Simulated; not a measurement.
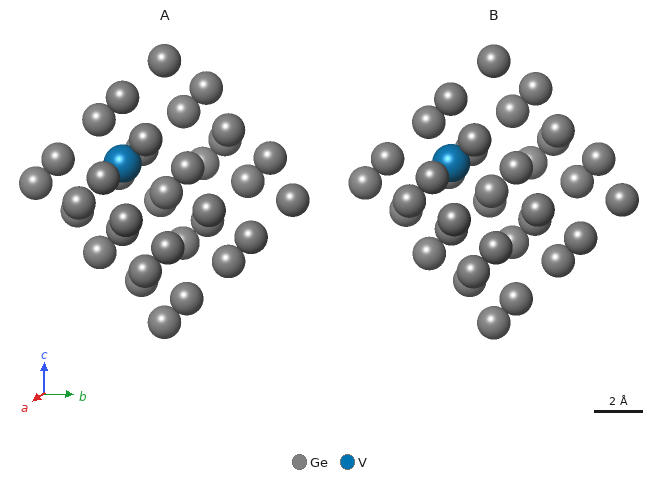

Two geometries of a defect cell of composition Ge₆₄V, drawn at one scale. One is the start of a relaxation, the other its converged end. Style: spheres-only. Shown: the atoms within 5.8 Å of the atom that moves most (axes of the cell of the calculation (origin shifted)), slightly off an axis.

The calculation used an electronic-structure code, DFT, PBEsol, PAW, plane waves. Set-up: plane-wave cutoff 420 eV; k-point mesh 1 × 1 × 1; mesh shifted by (0.25, 0.25, 0.25); collinear spin; atoms relaxed in a fixed cell; force threshold 0.03 eV/Å; at most 80 steps.

### Which one is relaxed?

Structure A is the relaxed one. A Ge atom moves most: 0.18 Å along [−2 3 −2]. Largest moves by element: Ge 0.18 Å, V 0.03 Å. The lattice vectors keep their values. Among the contacts that change: Ge–V 2.419 → 2.573 Å, Ge–Ge 2.403 → 2.505 Å, Ge–V 2.475 → 2.569 Å, Ge–V 2.781 → 2.871 Å. Among the angles between lasting bonds that change: Ge–Ge–Ge 106.7° → 114.0°, Ge–Ge–Ge 108.7° → 113.8°, Ge–Ge–Ge 112.2° → 107.3°. After 3 geometry steps the energy has fallen by 0.815 eV per cell of the calculation. The largest force component goes from 1.4 to 0.015 eV/Å. The run took 17 s on 1 × NVIDIA GB300 Max-Q with 8 threads of Arm Neoverse-V2, peak memory 2.3 GiB.
